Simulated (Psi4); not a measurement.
# CH6Sn: single-point calculation

System: CH6Sn.
Method: B3LYP/def2-TZVPP, RKS, core potentials def2 (Psi4 1.11).

The geometry comes from this level: PBE0-D4/def2-TZVP.

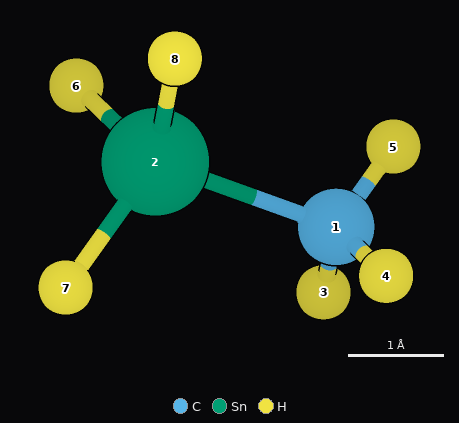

Fig. 1: The structure (ball-and-stick view, seen at a tilt; atoms are numbered from 1 in the order of the input). Sticks mark near contacts. Bond lengths as drawn: C–H 1.09 Å, C–Sn 2.14 Å and H–Sn 1.71 Å.

### Input file (calc.inp)
```
memory 1600 mb

molecule mol {
  0 1
  C      1.094500     0.367400    -0.110600
  Sn    -0.919400    -0.329100     0.082100
  H      1.300500     0.627700    -1.148800
  H      1.789300    -0.411200     0.204000
  H      1.244600     1.249200     0.512300
  H     -2.012000     0.886800    -0.417500
  H     -1.156700    -1.716400    -0.887800
  H     -1.248700    -0.731500     1.710400
  units angstrom
  symmetry c1
}

set basis def2-TZVPP
set scf_type df
set level_shift 0.5

energy('b3lyp')
```

Run on 1 thread of Intel Xeon (Granite Rapids), 16 GiB of memory available, shared host.

Launch command:
```bash
psi4 -i calc.inp -o calc.out -n 1
```

### Log
```
Psi4 1.11 release

   => Loading Basis Set <=

    Name: DEF2-TZVPP
    Role: ORBITAL
    Keyword: BASIS

    !!!  WARNING: ECP capability is in beta. Please check occupations closely.  !!!

         ---------------------------------------------------------
                                   SCF
                              RKS Reference
                        1 Threads,   1525 MiB Core
         ---------------------------------------------------------

  ==> Geometry <==

    Molecular point group: c1
    Full point group: C1

    Geometry (in Angstrom), charge = 0, multiplicity = 1:

       Center              X                  Y                   Z               Mass
    ------------   -----------------  -----------------  -----------------  -----------------
         C            1.799018529992     0.622183451728    -0.172138300423    12.000000000000
         SN          -0.214881470008    -0.074316548272     0.020561699577   119.902201630000
         H            2.005018529992     0.882483451728    -1.210338300423     1.007825032230
         H            2.493818529992    -0.156416548272     0.142461699577     1.007825032230
         H            1.949118529992     1.503983451728     0.450761699577     1.007825032230
         H           -1.307481470008     1.141583451728    -0.479038300423     1.007825032230
         H           -0.452181470008    -1.461616548272    -0.949338300423     1.007825032230
         H           -0.544181470008    -0.476716548272     1.648861699577     1.007825032230

  Running in c1 symmetry.

  Rotational constants: A =      1.53769  B =      0.22983  C =      0.22983 [cm^-1]
  Rotational constants: A =  46098.65174  B =   6890.18578  C =   6890.16925 [MHz]
  Nuclear repulsion =   80.491966809413057

  Charge       = 0
  Multiplicity = 1
  Electrons    = 34
  Nalpha       = 17
  Nbeta        = 17

  ==> Algorithm <==

  SCF Algorithm Type is DF.
  DIIS enabled.
  MOM disabled.
  Fractional occupation disabled.
  Guess Type is SAD.
  Energy threshold   = 1.00e-06
  Density threshold  = 1.00e-06
  Integral threshold = 1.00e-12

  ==> Primary Basis <==

  Basis Set: DEF2-TZVPP
    Blend: DEF2-TZVPP
    Number of shells: 63
    Number of basis functions: 165
    Number of Cartesian functions: 185
    Spherical Harmonics?: true
    Max angular momentum: 3

  Core potential: DEF2-TZVPP
    Number of shells: 4
    Number of ECP primitives: 18
    Number of ECP core electrons: 28
    Max angular momentum: 3

  ==> DFT Potential <==

   => LibXC <=

    Version 7.1.2

   => Composite Functional: B3LYP <=

    B3LYP Hyb-GGA Exchange-Correlation Functional

    Deriv               =              1
    GGA                 =           TRUE
    Meta                =          FALSE

    Exchange Hybrid     =           TRUE
    MP2 Hybrid          =          FALSE

   => Exchange Functionals <=

    0.0800   Slater exchange
    0.7200         Becke 88

   => Exact (HF) Exchange <=

    0.2000               HF

   => Correlation Functionals <=

    0.1900   Vosko, Wilk & Nusair (VWN5_RPA)
    0.8100   Lee, Yang & Parr

   => LibXC Density Thresholds  <==

    XC_HYB_GGA_XC_B3LYP:  1.00E-15

   => Molecular Quadrature <=

    Radial Scheme          =       TREUTLER
    Pruning Scheme         =           NONE
    Nuclear Scheme         =       TREUTLER

    Blocking Scheme        =         OCTREE
    BS radius alpha        =              1
    Pruning alpha          =              1
    Radial Points          =             75
    Spherical Points       =            302
    Total Points           =         174336
    Total Blocks           =           1353
    Max Points             =            256
    Max Functions          =            164
    Weights Tolerance      =       1.00E-15

   => Loading Basis Set <=

    Name: (DEF2-TZVPP AUX)
    Role: JKFIT
    Keyword: DF_BASIS_SCF

  ==> Integral Setup <==

  DFHelper Memory: AOs need 0.088 GiB; user supplied 0.480 GiB.
  SCF_SUBTYPE=INCORE selected. In-core MEM_DF algorithm will be used.
  Using in-core AOs.

  ==> MemDFJK: Density-Fitted J/K Matrices <==

    J tasked:                   Yes
    K tasked:                   Yes
    wK tasked:                   No
    Memory [MiB]:               491
    Algorithm:                 Core
    Schwarz Cutoff:           1E-12
    Mask sparsity (%):       1.9835
    Fitting Condition:        1E-10

   => Auxiliary Basis Set <=

  Basis Set: (DEF2-TZVPP AUX)
    Blend: DEF2-UNIVERSAL-JKFIT
    Number of shells: 107
    Number of basis functions: 401
    Number of Cartesian functions: 518
    Spherical Harmonics?: true
    Max angular momentum: 5

  Cached 100.0% of DFT collocation blocks in 0.638 [GiB].

  Minimum eigenvalue in the overlap matrix is 4.8814538032E-04.
  Reciprocal condition number of the overlap matrix is 6.7071892521E-05.
    Using symmetric orthogonalization.

  ==> Pre-Iterations <==

  SCF Guess: Superposition of Atomic Densities via on-the-fly atomic UHF (no occupation information).

 WARNING: Atomic UHF is not converging! Try casting from a smaller basis or call Rob at CCMST.
   -------------------------
    Irrep   Nso     Nmo
   -------------------------
     A        165     165
   -------------------------
    Total     165     165
   -------------------------

  ==> Iterations <==

                           Total Energy        Delta E     RMS |[F,P]|

   @DF-RKS iter SAD:  -254.61954447982785   -2.54620e+02   0.00000e+00
   @DF-RKS iter   1:  -255.63294815406883   -1.01340e+00   5.83980e-03 DIIS/ADIIS
   @DF-RKS iter   2:  -255.33074367934091    3.02204e-01   7.02749e-03 DIIS/ADIIS
   @DF-RKS iter   3:  -256.07709972979694   -7.46356e-01   8.35973e-04 DIIS/ADIIS
   @DF-RKS iter   4:  -256.08510904199403   -8.00931e-03   3.97780e-04 DIIS/ADIIS
   @DF-RKS iter   5:  -256.08662894349351   -1.51990e-03   6.60090e-05 DIIS
   @DF-RKS iter   6:  -256.08667059598383   -4.16525e-05   1.62255e-05 DIIS
   @DF-RKS iter   7:  -256.08667372651246   -3.13053e-06   1.97809e-06 DIIS
   @DF-RKS iter   8:  -256.08667380879643   -8.22840e-08   2.82695e-07 DIIS
  Energy and wave function converged.

  ==> Post-Iterations <==

   Electrons on quadrature grid:
      Ntotal   =   33.9999921047 ; deviation = -7.895e-06

    Orbital Energies [Eh]
    ---------------------

    Doubly Occupied:

       1A    -10.169118     2A     -5.086919     3A     -3.427395
       4A     -3.427395     5A     -3.426555     6A     -1.012631
       7A     -1.012630     8A     -1.012061     9A     -1.007631
      10A     -1.007631    11A     -0.693217    12A     -0.503440
      13A     -0.411864    14A     -0.411849    15A     -0.317907
      16A     -0.317903    17A     -0.300909

    Virtual:

      18A      0.000137    19A      0.023406    20A      0.035588
      21A      0.035589    22A      0.074135    23A      0.083785
      24A      0.083788    25A      0.121249    26A      0.121256
      27A      0.141778    28A      0.172889    29A      0.172893
      30A      0.195204    31A      0.246245    32A      0.246259
      33A      0.279663    34A      0.310943    35A      0.310944
      36A      0.355076    37A      0.393884    38A      0.437088
      39A      0.440328    40A      0.440346    41A      0.459904
      42A      0.459908    43A      0.543244    44A      0.548510
      45A      0.548512    46A      0.564870    47A      0.638049
      48A      0.638051    49A      0.669394    50A      0.787004
      51A      0.787009    52A      0.811740    53A      0.863983
      54A      0.872510    55A      0.872527    56A      0.919004
      57A      0.919010    58A      0.947350    59A      0.972683
      60A      0.972691    61A      0.984662    62A      1.050579
      63A      1.050587    64A      1.069940    65A      1.070192
      66A      1.070204    67A      1.079924    68A      1.107645
      69A      1.107653    70A      1.158025    71A      1.231299
      72A      1.231320    73A      1.252035    74A      1.389080
      75A      1.415845    76A      1.430193    77A      1.430206
      78A      1.452088    79A      1.452142    80A      1.545972
      81A      1.648600    82A      1.648640    83A      1.883942
      84A      1.883998    85A      2.063893    86A      2.298742
      87A      2.361907    88A      2.372340    89A      2.372345
      90A      2.381661    91A      2.421615    92A      2.421643
      93A      2.545248    94A      2.545281    95A      2.589005
      96A      2.633371    97A      2.678076    98A      2.678078
      99A      2.774067   100A      2.804203   101A      2.868247
     102A      2.868268   103A      2.917197   104A      2.917244
     105A      3.089163   106A      3.089164   107A      3.175082
     108A      3.202773   109A      3.202813   110A      3.267915
     111A      3.272792   112A      3.272830   113A      3.300898
     114A      3.357164   115A      3.384192   116A      3.384231
     117A      3.437156   118A      3.437205   119A      3.456437
     120A      3.491036   121A      3.502730   122A      3.502775
     123A      3.559019   124A      3.559091   125A      3.630235
     126A      3.673510   127A      3.748386   128A      3.748426
     129A      3.783996   130A      3.784002   131A      3.798629
     132A      3.821127   133A      3.914573   134A      3.954637
     135A      3.954660   136A      3.997975   137A      3.998021
     138A      4.023590   139A      4.025016   140A      4.025038
     141A      4.078916   142A      4.106773   143A      4.106810
     144A      4.252285   145A      4.507361   146A      4.507381
     147A      4.533180   148A      4.550728   149A      4.550737
     150A      4.661483   151A      5.051330   152A      5.051427
     153A      5.109394   154A      5.114249   155A      5.175583
     156A      5.309988   157A      5.310048   158A      5.551940
     159A      5.551990   160A     23.290567   161A     36.743893
     162A     37.132041   163A     37.145477   164A     37.145506
     165A    113.006352

    Final Occupation by Irrep:
              A
    DOCC [    17 ]
    NA   [    17 ]
    NB   [    17 ]

  @DF-RKS Final Energy:  -256.08667380879643

   => Energetics <=

    Nuclear Repulsion Energy =             80.4919668094130571
    One-Electron Energy =                -591.2559036668094450
    Two-Electron Energy =                 275.5785023840770691
    DFT Exchange-Correlation Energy =     -20.9012393354770758
    Empirical Dispersion Energy =           0.0000000000000000
    VV10 Nonlocal Energy =                  0.0000000000000000
    Total Energy =                       -256.0866738087964336

Computation Completed

Properties will be evaluated at   0.000000,   0.000000,   0.000000 [a0]

Properties computed using the SCF density matrix

 Multipole Moments:

 ------------------------------------------------------------------------------------
     Multipole            Electronic (a.u.)      Nuclear  (a.u.)        Total (a.u.)
 ------------------------------------------------------------------------------------

 L = 1.  Multiply by 2.5417464519 to convert [e a0] to [Debye]
 Dipole X            :        -19.0043307           19.2956723            0.2913416
 Dipole Y            :         -6.5727348            6.6734494            0.1007146
 Dipole Z            :          1.8185209           -1.8464556           -0.0279347
 Magnitude           :                                                    0.3095217

 ------------------------------------------------------------------------------------

	total time  =          7 seconds =       0.12 minutes

    Psi4 run time: 0:00:06.89
```

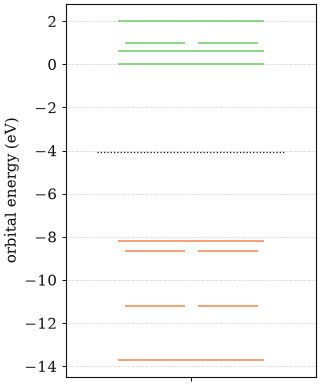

Fig. 2: Orbital energies near the frontier; the dotted line parts filled from empty levels, and levels within 0.02 eV of each other stand side by side. Highest filled −8.19 eV, lowest empty 0.00 eV, 8.19 eV apart.

### Results in brief

- outcome: converged
- total energy: −256.086674 hartree
- basis functions: 165
- HOMO: −8.19 eV
- LUMO: 0.00 eV
- dipole moment: 0.79 D
- wall time: 7.8 s
- peak memory: 0.94 GiB
